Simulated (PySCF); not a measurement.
**Run report: C$_{2}$H$_{9}$NSi, geometry relaxation**

- system: C$_{2}$H$_{9}$NSi
- method: PBE0-D3(BJ)/def2-SVPD geometry optimisation, gas phase (PySCF 2.14.0)

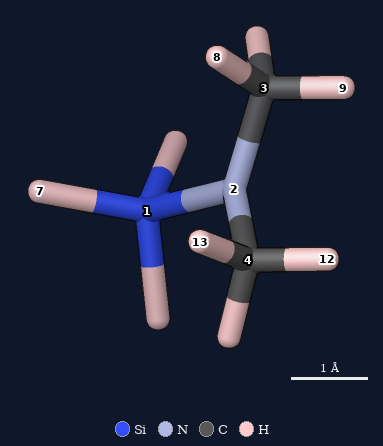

Fig. 1: The starting structure (stick view, seen at a tilt; atoms are numbered from 1 in the order of the input). Bond lengths as drawn: C–H 1.09 to 1.10 Å, C–N 1.44 Å, H–Si 1.46 to 1.47 Å and N–Si 1.72 Å.

## The input
```
{"job": {"xc": "PBE0", "basis": "def2-SVPD", "d3": "d3bj", "grid": 2, "kind": "geom"}, "charge": 0, "multiplicity": 1}
Si     0.264050     0.693863     1.473065
N     -0.179370    -0.126298     0.028525
C     -0.843828     0.561436    -1.048637
C      0.546613    -1.282475    -0.430820
H      0.536353    -0.366088     2.442599
H     -0.898645     1.510689     1.819490
H      1.447357     1.568943     1.380595
H     -0.131664     0.960618    -1.782541
H     -1.515003    -0.127243    -1.570905
H     -1.428872     1.386871    -0.651404
H      0.979325    -1.806615     0.417455
H     -0.131479    -1.962509    -0.955509
H      1.355164    -1.011192    -1.121912
```

The first line tells a small driver script what to run in PySCF; the rest is the geometry in Å.

Launch command:
```bash
OMP_NUM_THREADS=1 python <driver script> task.json out
```

## What the program printed
```
step   0  E = -425.40484920  max force = 0.011399
step   1  E = -425.40718027  max force = 0.001947
step   2  E = -425.40722745  max force = 0.000609
step   3  E = -425.40723110  max force = 0.000216
optimisation converged
```

## Trajectory as extended XYZ (Å, eV, eV/Å), 4 frames, from step=0 to step=3
```
13
Properties=species:S:1:pos:R:3:forces:R:3 step=0 energy=-11575.85557
Si    0.2641    0.6939    1.4731   -0.1406  -0.1686  -0.2065
N    -0.1794   -0.1263    0.0285   -0.0806  -0.2632  -0.5862
C    -0.8438    0.5614   -1.0486    0.2035  -0.1254   0.3306
C     0.5466   -1.2825   -0.4308   -0.1430   0.3358   0.1758
H     0.5363   -0.3661    2.4426    0.1553  -0.3131   0.5359
H    -0.8986    1.5107    1.8195   -0.3885   0.4029   0.2932
H     1.4474    1.5689    1.3806    0.4324   0.3295  -0.0022
H    -0.1317    0.9606   -1.7825    0.1430   0.1550  -0.2749
H    -1.5150   -0.1272   -1.5709   -0.2329  -0.1205  -0.1781
H    -1.4289    1.3869   -0.6514   -0.2835   0.3325   0.0276
H     0.9793   -1.8066    0.4175    0.1962  -0.2974   0.2434
H    -0.1315   -1.9625   -0.9555   -0.1307  -0.2533  -0.1357
H     1.3552   -1.0112   -1.1219    0.2694  -0.0143  -0.2229
13
Properties=species:S:1:pos:R:3:forces:R:3 step=1 energy=-11575.91900
Si    0.2358    0.6769    1.4830    0.1001   0.0922   0.0636
N    -0.1656   -0.1266   -0.0031   -0.0480  -0.0069   0.0596
C    -0.8411    0.5747   -1.0648   -0.0200   0.0146  -0.0840
C     0.5650   -1.2881   -0.4418    0.0338  -0.0543  -0.0565
H     0.5251   -0.3582    2.5218   -0.0156  -0.0102  -0.0483
H    -0.9198    1.5324    1.8916    0.0010  -0.0320  -0.0432
H     1.4445    1.5738    1.3999   -0.0432  -0.0292   0.0113
H    -0.1413    0.9875   -1.8200   -0.0201  -0.0077   0.0315
H    -1.5323   -0.1039   -1.5972    0.0118   0.0275   0.0204
H    -1.4357    1.4100   -0.6673    0.0179  -0.0252   0.0027
H     1.0037   -1.8218    0.4137   -0.0169   0.0210  -0.0128
H    -0.1075   -1.9917   -0.9657    0.0222   0.0136   0.0252
H     1.3879   -1.0386   -1.1425   -0.0230  -0.0035   0.0305
13
Properties=species:S:1:pos:R:3:forces:R:3 step=2 energy=-11575.92028
Si    0.2397    0.6794    1.4811    0.0286   0.0242   0.0260
N    -0.1651   -0.1265   -0.0029   -0.0313  -0.0128   0.0055
C    -0.8418    0.5758   -1.0643    0.0032   0.0034  -0.0266
C     0.5656   -1.2892   -0.4407    0.0152  -0.0076  -0.0182
H     0.5234   -0.3633    2.5113    0.0006  -0.0084  -0.0070
H    -0.9223    1.5281    1.8795   -0.0055  -0.0004  -0.0102
H     1.4452    1.5762    1.4046   -0.0052  -0.0030   0.0035
H    -0.1435    0.9889   -1.8191   -0.0018  -0.0001   0.0046
H    -1.5363   -0.0993   -1.5950    0.0014   0.0007   0.0070
H    -1.4329    1.4106   -0.6628   -0.0014   0.0005   0.0020
H     1.0040   -1.8181    0.4169   -0.0007  -0.0004   0.0026
H    -0.1053   -1.9955   -0.9607   -0.0011   0.0039   0.0062
H     1.3881   -1.0408   -1.1405   -0.0020   0.0000   0.0046
13
Properties=species:S:1:pos:R:3:forces:R:3 step=3 energy=-11575.92038
Si    0.2414    0.6802    1.4819   -0.0017   0.0036   0.0009
N    -0.1659   -0.1254   -0.0025   -0.0111  -0.0083  -0.0035
C    -0.8422    0.5755   -1.0656    0.0033   0.0052   0.0029
C     0.5655   -1.2882   -0.4401    0.0064   0.0000  -0.0004
H     0.5233   -0.3666    2.5085    0.0015  -0.0008  -0.0006
H    -0.9223    1.5280    1.8775   -0.0001   0.0027  -0.0006
H     1.4469    1.5763    1.4082    0.0020   0.0008   0.0008
H    -0.1439    0.9877   -1.8205    0.0012  -0.0002   0.0003
H    -1.5368   -0.1006   -1.5943   -0.0005  -0.0019   0.0001
H    -1.4334    1.4107   -0.6650   -0.0009   0.0010   0.0004
H     1.0039   -1.8163    0.4180    0.0006  -0.0015   0.0007
H    -0.1058   -1.9949   -0.9587   -0.0013  -0.0012  -0.0006
H     1.3878   -1.0401   -1.1400    0.0005   0.0006  -0.0005
```

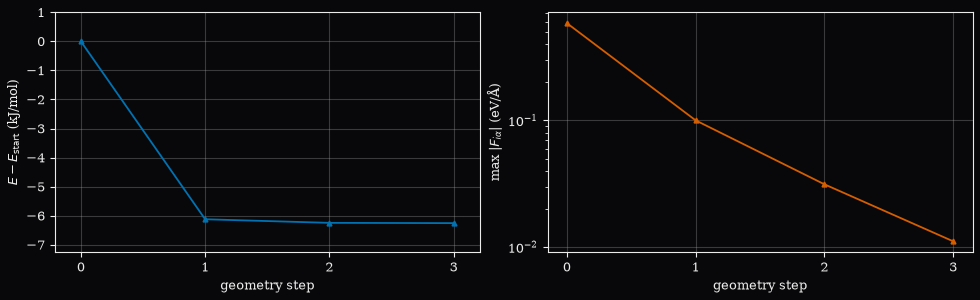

Fig. 2: Progress of the relaxation, step by step (steps are counted from 0).

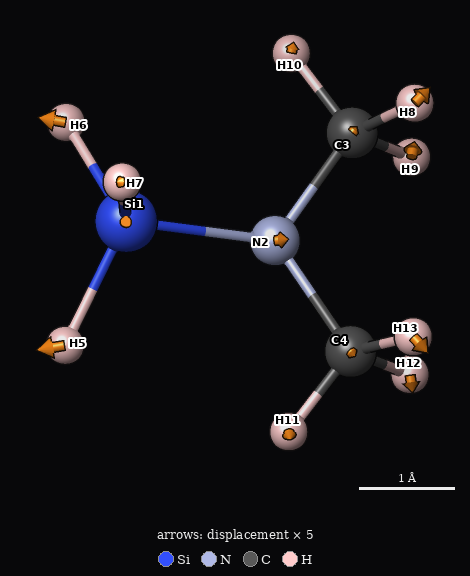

Fig. 3: The starting structure with the displacements as orange arrows, magnified 5 times (ball-and-stick view, seen at a tilt). The two geometries are laid on each other by the best rigid fit. The atom that moves furthest after the best rigid fit is H5 (0.064 Å). By element the largest moves are H 0.064 Å, N 0.032 Å, C 0.018 Å, Si 0.018 Å. Among the contacts that change: Si1–H5 1.462 → 1.493 Å, Si1–H7 1.475 → 1.504 Å, Si1–N2 1.719 → 1.737 Å, C3–H10 1.087 → 1.099 Å. Among the angles that change: N2–Si1–H5 105.0° → 107.9°, H5–Si1–H6 113.3° → 111.3°. After 3 geometry steps the energy has fallen by 6.25 kJ/mol. Largest force component: 0.59 eV/Å at the start, 0.011 eV/Å at the end. (Atoms are counted from 1 in the order of the input.)

## Summary

```tsv
quantity	value
outcome	converged
total energy	−425.407231 hartree
dipole moment	0.88 D
point group	Cs
hardware	1 CPU thread, shared host
wall time	44 s
peak memory	0.62 GiB
```

Hardware: one thread of Intel Xeon Platinum 8488C. The machine was shared with other jobs.
